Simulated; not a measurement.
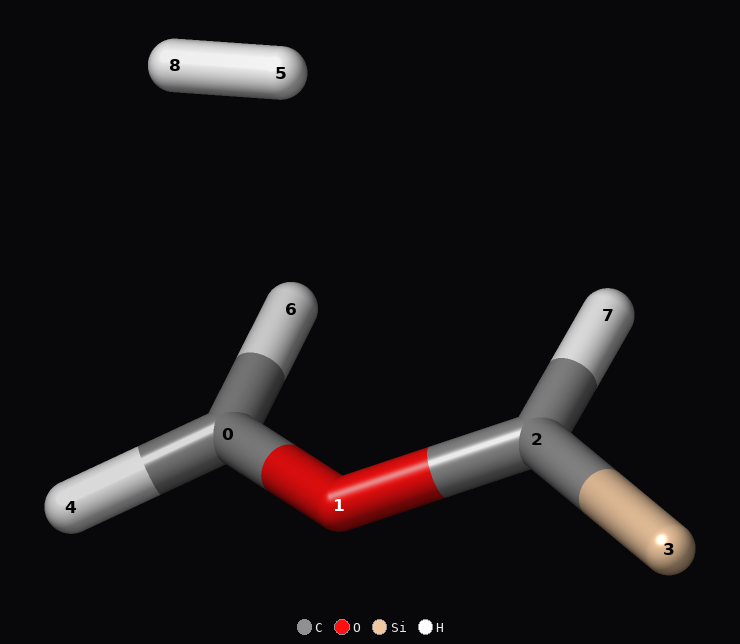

Starting geometry of the run. Atoms are numbered from 0, in the order of the input.

Input file:

```yaml
crystal:
  periodic: [false, false, false]
  atoms:
    - {symbol: C, position_ang: [-1.314630, 0.749564, 0.438066]}
    - {symbol: O, position_ang: [-0.347851, -0.062064, 0.635909]}
    - {symbol: C, position_ang: [0.488148, -0.583731, -0.312488]}
    - {symbol: Si, position_ang: [1.855994, -1.667431, 0.137483]}
    - {symbol: H, position_ang: [-1.862276, 1.064069, 1.341208]}
    - {symbol: H, position_ang: [1.122181, 2.219378, -0.382463]}
    - {symbol: H, position_ang: [-1.570667, 1.080762, -0.586378]}
    - {symbol: H, position_ang: [0.260543, -0.290651, -1.361008]}
    - {symbol: H, position_ang: [0.585111, 2.703243, -0.113377]}
basis:
  gaussian: {orbitals: def2-TZVP}
total_charge: 1
hamiltonian: {xc: pbe0, dispersion: d4}
relax: {f_tol: 0.005, max_steps: 200}
```

It was started with:

```sh
dft run in.yaml --threads 2 --pin off --events-out ev --progress --plain --max-ram 4352MiB
```

Result (its end):

```
mean field -12061.52312700 eV, -443.2527993233 hartree, gradient 2.3e-5 eV, S^2 0.000000; 1 other end points of the search recorded, 0 dependent functions left out
the calculation of the forces begins
reference -12061.52315819 eV, -443.2528004695 hartree; 19, 19 occupied and 141, 141 virtual orbitals, 999 factors
Total energy: -12061.64427743 eV, -443.2572515195 hartree
Atom 0 at    -1.291691     0.733075     0.433715 Å, force     0.000289     0.000309     0.000646 eV/Å
Atom 1 at    -0.348496    -0.065152     0.644634 Å, force     0.000623     0.002058    -0.000736 eV/Å
Atom 2 at     0.481702    -0.590070    -0.310125 Å, force    -0.001177    -0.003356     0.000653 eV/Å
Atom 3 at     1.814965    -1.665183     0.120900 Å, force     0.000146     0.000699    -0.000355 eV/Å
Atom 4 at    -1.841282     1.058333     1.310392 Å, force    -0.000623    -0.000580     0.000335 eV/Å
Atom 5 at     1.085727     2.227674    -0.357136 Å, force     0.000859    -0.001130     0.000003 eV/Å
Atom 6 at    -1.531474     1.052348    -0.578764 Å, force     0.000209     0.000042    -0.000314 eV/Å
Atom 7 at     0.246800    -0.290107    -1.333558 Å, force     0.000686     0.001066    -0.000180 eV/Å
Atom 8 at     0.600302     2.752220    -0.133106 Å, force    -0.001011     0.000892    -0.000053 eV/Å
Dipole moment:    -0.293080     0.126325    -0.079400 e Å
```

The PBE0-D4/def2-TZVP run behind this (9 atoms in its input) took 31 s (wall time) on 2 threads of Arm Neoverse V2. The host was shared, so the time is rough. The program was a development build.
